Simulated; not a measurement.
Run report: GaH$_{4}$, molecular dynamics (part 1 of 5)

System: GaH$_{4}$, multiplicity 2.
Method: UKS PBE/def2-SVP.

It belongs to a series of runs on one base structure; here: dynamics from the highest image of the converged band. Figures and captions count atoms from 1; the log counts them from 0 in places.

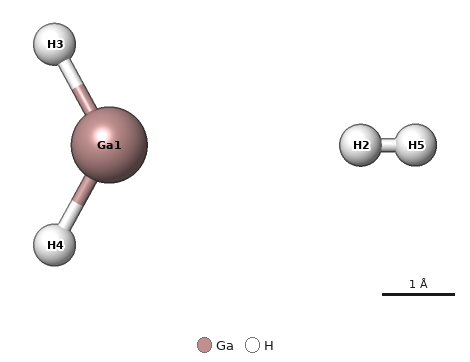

The starting structure (ball-and-stick view, seen on its broad side; atoms are numbered from 1 in the order of the input). Sticks mark near contacts. Bond lengths as drawn: Ga–H 1.61 Å and H–H 0.77 Å.

**Results in brief**

| quantity | value |
| --- | --- |
| outcome | finished |
| mean temperature over the second half | 66 K |
| trajectory | 200 steps, 100 fs |
| ensemble | nve |
| temperature in the input | 100.0 K |
| time step | 0.5 fs |
| potential energy (last step) | −52425.4420 eV |
| mean-field energy (last step) | −52425.4420 eV |
| ⟨S²⟩ (last step) | 0.751 |
| largest force (length of the vector) (last step) | 0.447 eV/Å |
| hardware | 1 thread of Arm Neoverse V1, 24 GiB of memory available, shared host |
| wall time | 4.3 min |
| peak memory | 0.1 GiB |

**Remarks**

So short a trajectory is not equilibrated.

**Input**
```yaml
crystal:
  periodic: [false, false, false]
  atoms:
    - { symbol: Ga, position_ang: [0.002305, 0.124817, -0.636465] }
    - { symbol: H, position_ang: [-0.006422, 0.108235, 2.864462] }
    - { symbol: H, position_ang: [1.402348, -0.090594, -1.406793] }
    - { symbol: H, position_ang: [-1.390866, -0.111476, -1.413104] }
    - { symbol: H, position_ang: [-0.007366, -0.030981, 3.6219] }
magnetization:
  spin_polarized: true
  initial_magnetization: 1
basis:
  gaussian: { orbitals: def2-SVP }
hamiltonian:
  xc: pbe
md:
  timestep: 0.5
  n_steps: 200
  ensemble: nve
  temperature: 100.0
  initial_velocities: maxwell_boltzmann
  seed: 11545
```

Command:
```bash
dft run input.yaml --threads 1 --pin off --max-ram 2048MiB --backend cpu --events-out ev --progress --plain --runs-dir out
```

**Log**
```
Engine: dft, aarch64-unknown-linux-gnu
Functional definition: PBE
  parameter kappa = 0.804
  parameter beta = 0.06672455060314922
  exchange = pbe_x(kappa = kappa, mu = beta*pi^2/3)
  correlation = pbe_c(beta = beta)
587 factors; their error is unknown
mean field evaluation 1: about -52423.9818 eV, gradient 2.0e1 eV
mean field evaluation 2: about -52423.6056 eV, gradient 2.7e1 eV
mean field evaluation 4: about -52425.4762 eV, gradient 4.6e-1 eV
mean field evaluation 8: about -52425.4552 eV, gradient 3.4e-3 eV
mean field -52425.45515341 eV, -1926.5999416381 hartree, gradient 3.4e-5 eV, S^2 0.751159; 0 other end points of the search recorded, 0 dependent functions left out
the calculation of the forces begins
reference -52425.45519107 eV, -1926.5999430219 hartree; 18, 17 occupied and 34, 35 virtual orbitals, 587 factors
md step     0: t =     0.00 fs  T =   100.0 K  F+E_penalty+E_count = -52425.45515341 eV  E_kin = 0.038778 eV  conserved = -52425.41637541 eV  (25 SCF iters)
these checks for a lower state are left out or cut short: starts, cluster_reference, orbital_swaps, neighbouring_geometries, increment
587 factors; their error is unknown
mean field evaluation 16: about -52425.4545 eV, gradient 2.2e-1 eV
mean field -52425.45465199 eV, -1926.5999232112 hartree, gradient 1.8e-5 eV, S^2 0.751175; 0 other end points of the search recorded, 0 dependent functions left out
the calculation of the forces begins
reference -52425.45468963 eV, -1926.5999245946 hartree; 18, 17 occupied and 34, 35 virtual orbitals, 587 factors
md step     1: t =     0.50 fs  T =    98.7 K  F+E_penalty+E_count = -52425.45465199 eV  E_kin = 0.038283 eV  conserved = -52425.41636928 eV  (24 SCF iters)
[... from here on the SCF iterations and repeated set-up lines of each step are left out, up to the last step ...]
md step     2: t =     1.00 fs  T =    95.2 K  F+E_penalty+E_count = -52425.45326112 eV  E_kin = 0.036909 eV  conserved = -52425.41635218 eV  (24 SCF iters)
md step     3: t =     1.50 fs  T =    90.0 K  F+E_penalty+E_count = -52425.45124673 eV  E_kin = 0.034916 eV  conserved = -52425.41633107 eV  (23 SCF iters)
md step     4: t =     2.00 fs  T =    84.1 K  F+E_penalty+E_count = -52425.44893755 eV  E_kin = 0.032625 eV  conserved = -52425.41631277 eV  (24 SCF iters)
md step     5: t =     2.50 fs  T =    78.2 K  F+E_penalty+E_count = -52425.44662166 eV  E_kin = 0.030321 eV  conserved = -52425.41630100 eV  (24 SCF iters)
md step     6: t =     3.00 fs  T =    72.7 K  F+E_penalty+E_count = -52425.44448312 eV  E_kin = 0.028187 eV  conserved = -52425.41629596 eV  (23 SCF iters)
md step     7: t =     3.50 fs  T =    67.8 K  F+E_penalty+E_count = -52425.44260052 eV  E_kin = 0.026306 eV  conserved = -52425.41629411 eV  (23 SCF iters)
md step     8: t =     4.00 fs  T =    63.7 K  F+E_penalty+E_count = -52425.44100173 eV  E_kin = 0.024711 eV  conserved = -52425.41629092 eV  (23 SCF iters)
md step     9: t =     4.50 fs  T =    60.5 K  F+E_penalty+E_count = -52425.43973557 eV  E_kin = 0.023452 eV  conserved = -52425.41628340 eV  (22 SCF iters)
md step    10: t =     5.00 fs  T =    58.4 K  F+E_penalty+E_count = -52425.43891391 eV  E_kin = 0.022641 eV  conserved = -52425.41627320 eV  (23 SCF iters)
md step    11: t =     5.50 fs  T =    57.8 K  F+E_penalty+E_count = -52425.43868903 eV  E_kin = 0.022423 eV  conserved = -52425.41626646 eV  (22 SCF iters)
md step    12: t =     6.00 fs  T =    59.1 K  F+E_penalty+E_count = -52425.43917025 eV  E_kin = 0.022903 eV  conserved = -52425.41626730 eV  (23 SCF iters)
md step    13: t =     6.50 fs  T =    62.0 K  F+E_penalty+E_count = -52425.44034049 eV  E_kin = 0.024062 eV  conserved = -52425.41627889 eV  (22 SCF iters)
md step    14: t =     7.00 fs  T =    66.3 K  F+E_penalty+E_count = -52425.44201749 eV  E_kin = 0.025719 eV  conserved = -52425.41629853 eV  (22 SCF iters)
md step    15: t =     7.50 fs  T =    71.1 K  F+E_penalty+E_count = -52425.44389922 eV  E_kin = 0.027580 eV  conserved = -52425.41631941 eV  (22 SCF iters)
md step    16: t =     8.00 fs  T =    75.6 K  F+E_penalty+E_count = -52425.44566614 eV  E_kin = 0.029331 eV  conserved = -52425.41633516 eV  (23 SCF iters)
md step    17: t =     8.50 fs  T =    79.3 K  F+E_penalty+E_count = -52425.44707850 eV  E_kin = 0.030735 eV  conserved = -52425.41634310 eV  (22 SCF iters)
md step    18: t =     9.00 fs  T =    81.7 K  F+E_penalty+E_count = -52425.44801798 eV  E_kin = 0.031673 eV  conserved = -52425.41634467 eV  (23 SCF iters)
md step    19: t =     9.50 fs  T =    82.8 K  F+E_penalty+E_count = -52425.44846328 eV  E_kin = 0.032119 eV  conserved = -52425.41634439 eV  (23 SCF iters)
md step    20: t =    10.00 fs  T =    82.7 K  F+E_penalty+E_count = -52425.44842540 eV  E_kin = 0.032080 eV  conserved = -52425.41634558 eV  (23 SCF iters)
md step    21: t =    10.50 fs  T =    81.3 K  F+E_penalty+E_count = -52425.44789253 eV  E_kin = 0.031545 eV  conserved = -52425.41634792 eV  (27 SCF iters)
md step    22: t =    11.00 fs  T =    78.6 K  F+E_penalty+E_count = -52425.44682358 eV  E_kin = 0.030473 eV  conserved = -52425.41635041 eV  (23 SCF iters)
md step    23: t =    11.50 fs  T =    74.4 K  F+E_penalty+E_count = -52425.44518644 eV  E_kin = 0.028839 eV  conserved = -52425.41634728 eV  (23 SCF iters)
md step    24: t =    12.00 fs  T =    68.9 K  F+E_penalty+E_count = -52425.44303612 eV  E_kin = 0.026701 eV  conserved = -52425.41633463 eV  (23 SCF iters)
md step    25: t =    12.50 fs  T =    62.6 K  F+E_penalty+E_count = -52425.44057393 eV  E_kin = 0.024262 eV  conserved = -52425.41631242 eV  (23 SCF iters)
md step    26: t =    13.00 fs  T =    56.4 K  F+E_penalty+E_count = -52425.43814700 eV  E_kin = 0.021861 eV  conserved = -52425.41628577 eV  (23 SCF iters)
md step    27: t =    13.50 fs  T =    51.3 K  F+E_penalty+E_count = -52425.43616938 eV  E_kin = 0.019906 eV  conserved = -52425.41626309 eV  (23 SCF iters)
md step    28: t =    14.00 fs  T =    48.3 K  F+E_penalty+E_count = -52425.43499301 eV  E_kin = 0.018741 eV  conserved = -52425.41625197 eV  (20 SCF iters)
md step    29: t =    14.50 fs  T =    47.8 K  F+E_penalty+E_count = -52425.43479271 eV  E_kin = 0.018538 eV  conserved = -52425.41625498 eV  (20 SCF iters)
md step    30: t =    15.00 fs  T =    49.7 K  F+E_penalty+E_count = -52425.43552641 eV  E_kin = 0.019258 eV  conserved = -52425.41626870 eV  (20 SCF iters)
md step    31: t =    15.50 fs  T =    53.4 K  F+E_penalty+E_count = -52425.43698631 eV  E_kin = 0.020700 eV  conserved = -52425.41628634 eV  (23 SCF iters)
md step    32: t =    16.00 fs  T =    58.3 K  F+E_penalty+E_count = -52425.43890073 eV  E_kin = 0.022600 eV  conserved = -52425.41630110 eV  (23 SCF iters)
md step    33: t =    16.50 fs  T =    63.7 K  F+E_penalty+E_count = -52425.44102836 eV  E_kin = 0.024716 eV  conserved = -52425.41631250 eV  (23 SCF iters)
md step    34: t =    17.00 fs  T =    69.3 K  F+E_penalty+E_count = -52425.44318784 eV  E_kin = 0.026867 eV  conserved = -52425.41632119 eV  (23 SCF iters)
md step    35: t =    17.50 fs  T =    74.5 K  F+E_penalty+E_count = -52425.44523820 eV  E_kin = 0.028908 eV  conserved = -52425.41633028 eV  (23 SCF iters)
md step    36: t =    18.00 fs  T =    79.1 K  F+E_penalty+E_count = -52425.44703041 eV  E_kin = 0.030689 eV  conserved = -52425.41634171 eV  (24 SCF iters)
md step    37: t =    18.50 fs  T =    82.6 K  F+E_penalty+E_count = -52425.44837759 eV  E_kin = 0.032023 eV  conserved = -52425.41635451 eV  (24 SCF iters)
md step    38: t =    19.00 fs  T =    84.3 K  F+E_penalty+E_count = -52425.44907125 eV  E_kin = 0.032707 eV  conserved = -52425.41636473 eV  (25 SCF iters)
md step    39: t =    19.50 fs  T =    84.0 K  F+E_penalty+E_count = -52425.44894422 eV  E_kin = 0.032576 eV  conserved = -52425.41636813 eV  (24 SCF iters)
md step    40: t =    20.00 fs  T =    81.5 K  F+E_penalty+E_count = -52425.44794687 eV  E_kin = 0.031587 eV  conserved = -52425.41635982 eV  (24 SCF iters)
md step    41: t =    20.50 fs  T =    77.0 K  F+E_penalty+E_count = -52425.44620271 eV  E_kin = 0.029861 eV  conserved = -52425.41634158 eV  (24 SCF iters)
md step    42: t =    21.00 fs  T =    71.4 K  F+E_penalty+E_count = -52425.44399000 eV  E_kin = 0.027671 eV  conserved = -52425.41631915 eV  (24 SCF iters)
md step    43: t =    21.50 fs  T =    65.4 K  F+E_penalty+E_count = -52425.44165623 eV  E_kin = 0.025357 eV  conserved = -52425.41629970 eV  (23 SCF iters)
md step    44: t =    22.00 fs  T =    59.9 K  F+E_penalty+E_count = -52425.43950378 eV  E_kin = 0.023215 eV  conserved = -52425.41628872 eV  (24 SCF iters)
md step    45: t =    22.50 fs  T =    55.2 K  F+E_penalty+E_count = -52425.43770741 eV  E_kin = 0.021421 eV  conserved = -52425.41628636 eV  (27 SCF iters)
md step    46: t =    23.00 fs  T =    51.6 K  F+E_penalty+E_count = -52425.43631118 eV  E_kin = 0.020023 eV  conserved = -52425.41628832 eV  (21 SCF iters)
md step    47: t =    23.50 fs  T =    49.0 K  F+E_penalty+E_count = -52425.43529482 eV  E_kin = 0.019006 eV  conserved = -52425.41628873 eV  (22 SCF iters)
md step    48: t =    24.00 fs  T =    47.4 K  F+E_penalty+E_count = -52425.43465848 eV  E_kin = 0.018374 eV  conserved = -52425.41628496 eV  (20 SCF iters)
md step    49: t =    24.50 fs  T =    46.9 K  F+E_penalty+E_count = -52425.43446393 eV  E_kin = 0.018185 eV  conserved = -52425.41627868 eV  (20 SCF iters)
md step    50: t =    25.00 fs  T =    47.8 K  F+E_penalty+E_count = -52425.43481022 eV  E_kin = 0.018535 eV  conserved = -52425.41627555 eV  (20 SCF iters)
md step    51: t =    25.50 fs  T =    50.2 K  F+E_penalty+E_count = -52425.43575668 eV  E_kin = 0.019478 eV  conserved = -52425.41627854 eV  (21 SCF iters)
md step    52: t =    26.00 fs  T =    54.1 K  F+E_penalty+E_count = -52425.43725368 eV  E_kin = 0.020963 eV  conserved = -52425.41629088 eV  (23 SCF iters)
md step    53: t =    26.50 fs  T =    58.8 K  F+E_penalty+E_count = -52425.43910605 eV  E_kin = 0.022796 eV  conserved = -52425.41631039 eV  (23 SCF iters)
md step    54: t =    27.00 fs  T =    63.6 K  F+E_penalty+E_count = -52425.44100696 eV  E_kin = 0.024675 eV  conserved = -52425.41633163 eV  (23 SCF iters)
md step    55: t =    27.50 fs  T =    67.8 K  F+E_penalty+E_count = -52425.44262377 eV  E_kin = 0.026276 eV  conserved = -52425.41634815 eV  (23 SCF iters)
md step    56: t =    28.00 fs  T =    70.5 K  F+E_penalty+E_count = -52425.44369814 eV  E_kin = 0.027343 eV  conserved = -52425.41635554 eV  (23 SCF iters)
md step    57: t =    28.50 fs  T =    71.6 K  F+E_penalty+E_count = -52425.44411175 eV  E_kin = 0.027757 eV  conserved = -52425.41635448 eV  (23 SCF iters)
md step    58: t =    29.00 fs  T =    71.0 K  F+E_penalty+E_count = -52425.44388037 eV  E_kin = 0.027532 eV  conserved = -52425.41634825 eV  (24 SCF iters)
md step    59: t =    29.50 fs  T =    69.0 K  F+E_penalty+E_count = -52425.44309270 eV  E_kin = 0.026749 eV  conserved = -52425.41634360 eV  (24 SCF iters)
md step    60: t =    30.00 fs  T =    65.7 K  F+E_penalty+E_count = -52425.44182662 eV  E_kin = 0.025485 eV  conserved = -52425.41634193 eV  (24 SCF iters)
md step    61: t =    30.50 fs  T =    61.3 K  F+E_penalty+E_count = -52425.44011820 eV  E_kin = 0.023777 eV  conserved = -52425.41634086 eV  (24 SCF iters)
md step    62: t =    31.00 fs  T =    55.9 K  F+E_penalty+E_count = -52425.43799624 eV  E_kin = 0.021661 eV  conserved = -52425.41633530 eV  (24 SCF iters)
md step    63: t =    31.50 fs  T =    49.6 K  F+E_penalty+E_count = -52425.43555810 eV  E_kin = 0.019237 eV  conserved = -52425.41632156 eV  (23 SCF iters)
md step    64: t =    32.00 fs  T =    43.1 K  F+E_penalty+E_count = -52425.43302563 eV  E_kin = 0.016725 eV  conserved = -52425.41630038 eV  (24 SCF iters)
md step    65: t =    32.50 fs  T =    37.3 K  F+E_penalty+E_count = -52425.43073349 eV  E_kin = 0.014456 eV  conserved = -52425.41627715 eV  (23 SCF iters)
md step    66: t =    33.00 fs  T =    33.0 K  F+E_penalty+E_count = -52425.42904603 eV  E_kin = 0.012787 eV  conserved = -52425.41625947 eV  (20 SCF iters)
md step    67: t =    33.50 fs  T =    30.9 K  F+E_penalty+E_count = -52425.42823989 eV  E_kin = 0.011987 eV  conserved = -52425.41625255 eV  (21 SCF iters)
md step    68: t =    34.00 fs  T =    31.3 K  F+E_penalty+E_count = -52425.42841299 eV  E_kin = 0.012153 eV  conserved = -52425.41625996 eV  (20 SCF iters)
md step    69: t =    34.50 fs  T =    34.0 K  F+E_penalty+E_count = -52425.42945010 eV  E_kin = 0.013172 eV  conserved = -52425.41627772 eV  (21 SCF iters)
md step    70: t =    35.00 fs  T =    38.1 K  F+E_penalty+E_count = -52425.43107502 eV  E_kin = 0.014776 eV  conserved = -52425.41629913 eV  (27 SCF iters)
md step    71: t =    35.50 fs  T =    42.9 K  F+E_penalty+E_count = -52425.43295309 eV  E_kin = 0.016636 eV  conserved = -52425.41631713 eV  (23 SCF iters)
md step    72: t =    36.00 fs  T =    47.6 K  F+E_penalty+E_count = -52425.43479976 eV  E_kin = 0.018472 eV  conserved = -52425.41632778 eV  (24 SCF iters)
md step    73: t =    36.50 fs  T =    51.9 K  F+E_penalty+E_count = -52425.43644164 eV  E_kin = 0.020110 eV  conserved = -52425.41633189 eV  (24 SCF iters)
md step    74: t =    37.00 fs  T =    55.4 K  F+E_penalty+E_count = -52425.43780416 eV  E_kin = 0.021470 eV  conserved = -52425.41633385 eV  (24 SCF iters)
md step    75: t =    37.50 fs  T =    58.0 K  F+E_penalty+E_count = -52425.43884548 eV  E_kin = 0.022508 eV  conserved = -52425.41633792 eV  (24 SCF iters)
md step    76: t =    38.00 fs  T =    59.7 K  F+E_penalty+E_count = -52425.43949259 eV  E_kin = 0.023148 eV  conserved = -52425.41634471 eV  (24 SCF iters)
md step    77: t =    38.50 fs  T =    60.0 K  F+E_penalty+E_count = -52425.43963372 eV  E_kin = 0.023282 eV  conserved = -52425.41635143 eV  (24 SCF iters)
md step    78: t =    39.00 fs  T =    58.8 K  F+E_penalty+E_count = -52425.43917147 eV  E_kin = 0.022820 eV  conserved = -52425.41635099 eV  (25 SCF iters)
md step    79: t =    39.50 fs  T =    56.1 K  F+E_penalty+E_count = -52425.43810942 eV  E_kin = 0.021768 eV  conserved = -52425.41634126 eV  (25 SCF iters)
md step    80: t =    40.00 fs  T =    52.3 K  F+E_penalty+E_count = -52425.43659514 eV  E_kin = 0.020271 eV  conserved = -52425.41632397 eV  (26 SCF iters)
md step    81: t =    40.50 fs  T =    47.9 K  F+E_penalty+E_count = -52425.43489751 eV  E_kin = 0.018593 eV  conserved = -52425.41630408 eV  (25 SCF iters)
md step    82: t =    41.00 fs  T =    43.9 K  F+E_penalty+E_count = -52425.43332536 eV  E_kin = 0.017037 eV  conserved = -52425.41628820 eV  (25 SCF iters)
md step    83: t =    41.50 fs  T =    40.9 K  F+E_penalty+E_count = -52425.43212659 eV  E_kin = 0.015846 eV  conserved = -52425.41628070 eV  (24 SCF iters)
md step    84: t =    42.00 fs  T =    39.0 K  F+E_penalty+E_count = -52425.43142033 eV  E_kin = 0.015138 eV  conserved = -52425.41628191 eV  (24 SCF iters)
md step    85: t =    42.50 fs  T =    38.4 K  F+E_penalty+E_count = -52425.43119095 eV  E_kin = 0.014903 eV  conserved = -52425.41628827 eV  (24 SCF iters)
md step    86: t =    43.00 fs  T =    38.8 K  F+E_penalty+E_count = -52425.43134297 eV  E_kin = 0.015049 eV  conserved = -52425.41629435 eV  (23 SCF iters)
md step    87: t =    43.50 fs  T =    39.9 K  F+E_penalty+E_count = -52425.43178528 eV  E_kin = 0.015488 eV  conserved = -52425.41629694 eV  (23 SCF iters)
md step    88: t =    44.00 fs  T =    41.8 K  F+E_penalty+E_count = -52425.43249043 eV  E_kin = 0.016196 eV  conserved = -52425.41629400 eV  (23 SCF iters)
md step    89: t =    44.50 fs  T =    44.4 K  F+E_penalty+E_count = -52425.43350209 eV  E_kin = 0.017211 eV  conserved = -52425.41629070 eV  (23 SCF iters)
md step    90: t =    45.00 fs  T =    47.9 K  F+E_penalty+E_count = -52425.43486764 eV  E_kin = 0.018575 eV  conserved = -52425.41629280 eV  (23 SCF iters)
md step    91: t =    45.50 fs  T =    52.2 K  F+E_penalty+E_count = -52425.43655079 eV  E_kin = 0.020247 eV  conserved = -52425.41630369 eV  (23 SCF iters)
md step    92: t =    46.00 fs  T =    56.9 K  F+E_penalty+E_count = -52425.43838089 eV  E_kin = 0.022059 eV  conserved = -52425.41632157 eV  (23 SCF iters)
md step    93: t =    46.50 fs  T =    61.2 K  F+E_penalty+E_count = -52425.44008088 eV  E_kin = 0.023741 eV  conserved = -52425.41634007 eV  (28 SCF iters)
md step    94: t =    47.00 fs  T =    64.5 K  F+E_penalty+E_count = -52425.44136295 eV  E_kin = 0.025010 eV  conserved = -52425.41635272 eV  (23 SCF iters)
md step    95: t =    47.50 fs  T =    66.2 K  F+E_penalty+E_count = -52425.44203260 eV  E_kin = 0.025677 eV  conserved = -52425.41635573 eV  (23 SCF iters)
md step    96: t =    48.00 fs  T =    66.3 K  F+E_penalty+E_count = -52425.44204600 eV  E_kin = 0.025696 eV  conserved = -52425.41635018 eV  (24 SCF iters)
md step    97: t =    48.50 fs  T =    64.9 K  F+E_penalty+E_count = -52425.44149276 eV  E_kin = 0.025153 eV  conserved = -52425.41633962 eV  (23 SCF iters)
md step    98: t =    49.00 fs  T =    62.4 K  F+E_penalty+E_count = -52425.44053104 eV  E_kin = 0.024200 eV  conserved = -52425.41633075 eV  (24 SCF iters)
md step    99: t =    49.50 fs  T =    59.3 K  F+E_penalty+E_count = -52425.43930578 eV  E_kin = 0.022980 eV  conserved = -52425.41632529 eV  (23 SCF iters)
md step   100: t =    50.00 fs  T =    55.7 K  F+E_penalty+E_count = -52425.43791043 eV  E_kin = 0.021588 eV  conserved = -52425.41632245 eV  (24 SCF iters)
md step   101: t =    50.50 fs  T =    51.8 K  F+E_penalty+E_count = -52425.43639781 eV  E_kin = 0.020079 eV  conserved = -52425.41631878 eV  (24 SCF iters)
md step   102: t =    51.00 fs  T =    47.8 K  F+E_penalty+E_count = -52425.43483280 eV  E_kin = 0.018522 eV  conserved = -52425.41631062 eV  (23 SCF iters)
md step   103: t =    51.50 fs  T =    44.0 K  F+E_penalty+E_count = -52425.43334834 eV  E_kin = 0.017051 eV  conserved = -52425.41629694 eV  (23 SCF iters)
md step   104: t =    52.00 fs  T =    40.9 K  F+E_penalty+E_count = -52425.43215989 eV  E_kin = 0.015879 eV  conserved = -52425.41628107 eV  (24 SCF iters)
md step   105: t =    52.50 fs  T =    39.3 K  F+E_penalty+E_count = -52425.43151380 eV  E_kin = 0.015244 eV  conserved = -52425.41626959 eV  (24 SCF iters)
md step   106: t =    53.00 fs  T =    39.5 K  F+E_penalty+E_count = -52425.43158627 eV  E_kin = 0.015318 eV  conserved = -52425.41626873 eV  (24 SCF iters)
md step   107: t =    53.50 fs  T =    41.5 K  F+E_penalty+E_count = -52425.43238781 eV  E_kin = 0.016108 eV  conserved = -52425.41627944 eV  (23 SCF iters)
md step   108: t =    54.00 fs  T =    45.0 K  F+E_penalty+E_count = -52425.43373945 eV  E_kin = 0.017440 eV  conserved = -52425.41629934 eV  (23 SCF iters)
md step   109: t =    54.50 fs  T =    49.0 K  F+E_penalty+E_count = -52425.43533038 eV  E_kin = 0.019011 eV  conserved = -52425.41631981 eV  (23 SCF iters)
md step   110: t =    55.00 fs  T =    52.9 K  F+E_penalty+E_count = -52425.43683983 eV  E_kin = 0.020506 eV  conserved = -52425.41633387 eV  (23 SCF iters)
```
